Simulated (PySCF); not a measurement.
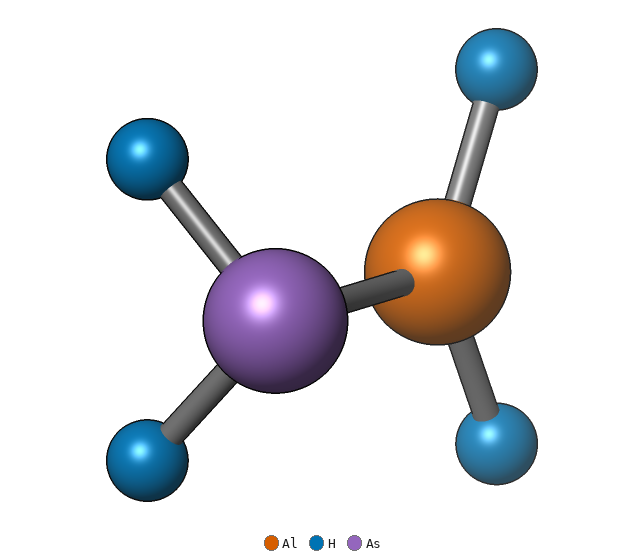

The geometry was computed by an optimisation with PBE0-D4/def2-TZVP. No frequency run is at hand to confirm it as a minimum. Level of theory: CCSD(T)/CBS estimate, frozen core: MP2 correlation extrapolated from def2-TZVPP and def2-QZVPP, CCSD(T) minus MP2 from the smaller set (PySCF 2.14.0).

Computed properties:

The species is AlAsH4.
- T1 diagnostic: 0.011
